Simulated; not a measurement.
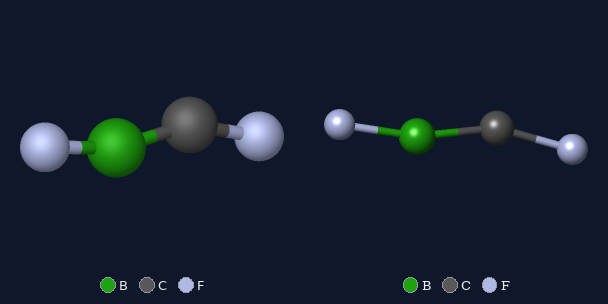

The same structure drawn twice, from different directions.

Charge 0, doublet. The geometry was computed by an optimisation with PBE0-D4/def2-TZVP. No frequency run is at hand to confirm it as a minimum.

What is the molecular formula?

CBF₂, 4 atoms: 1 carbon, 1 boron and 2 fluorine.

How many bonds of each kind are drawn?

1 C–B, 1 C–F, 1 B–F. Sticks follow a distance rule.

More results for the same structure follow; atom numbers are the same in all pictures, views and colours differ.

### Charges

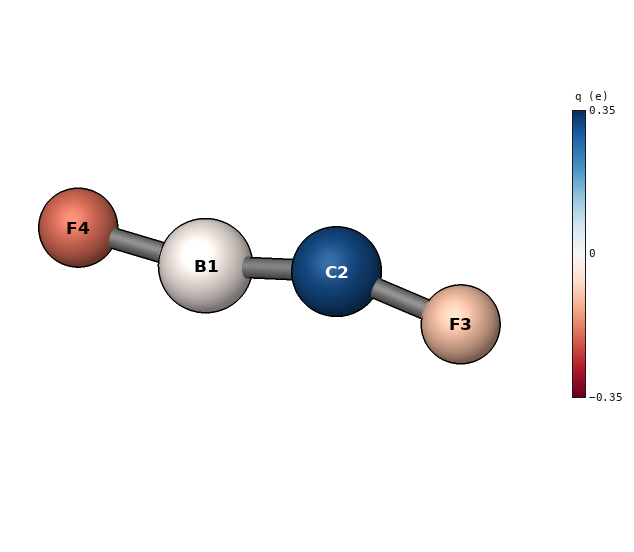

Atoms are coloured by their Mulliken charges. No frequency run is at hand to confirm it as a minimum. Level of theory: UKS PBE0-D4/def2-TZVP.

Which atom carries the highest charge (most positive or least negative)?

C2 (0.32 e).

And the lowest?

F4 (−0.19 e).

List the Mulliken charges.

```
atom  value (e)
  B1      −0.02
  C2       0.32
  F3      −0.10
  F4      −0.19
```

### Dipole moment

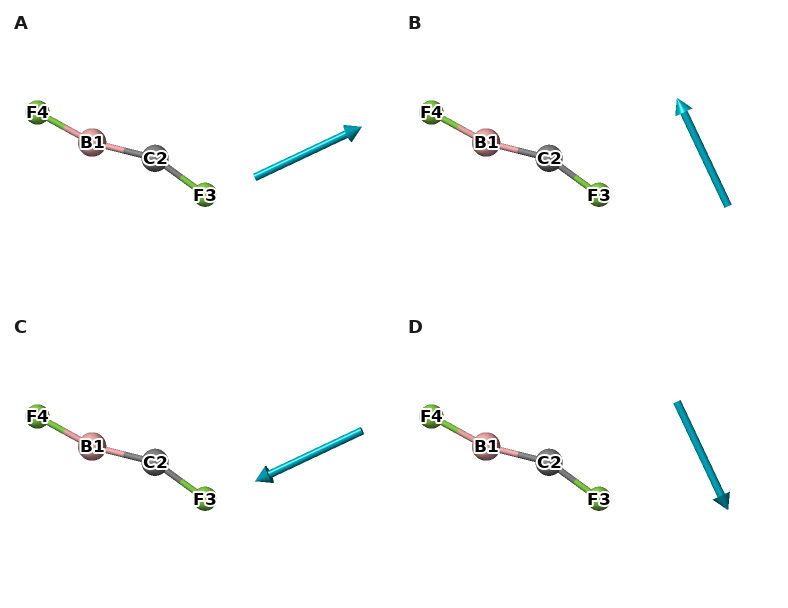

The same molecule four times, each with an arrow. No frequency run is at hand to confirm it as a minimum. Method: UKS PBE0-D4/def2-TZVP.

Which arrow points along the dipole moment, from the negative to the positive end?

C. The dipole moment is 0.44 D; it points from the side of F3 to the side of F4 (the outermost atoms at the two ends).

### Electronic properties

No frequency run is at hand to confirm it as a minimum. Method: UHF-CCSD(T), frozen core/def2-TZVPP.

Estimate the ⟨S²⟩ of the determinant.

0.787.

Estimate the T1 diagnostic.

0.021.

Mulliken values depend strongly on the basis set and can even reverse the polarity of a bond.

Wall time of the runs with 4 atoms in the input: CCSD(T)/def2-TZVPP, 16 s; PBE0-D4/def2-TZVP, 5.9 min. They ran on 2 threads of Arm Neoverse V2. Launch command: `dft run in.yaml --threads 2 --pin off --events-out ev --progress --plain --max-ram 4352MiB`. The times give a sense of scale, and aren't a controlled comparison. The hosts were shared with other jobs. The program was a development build.
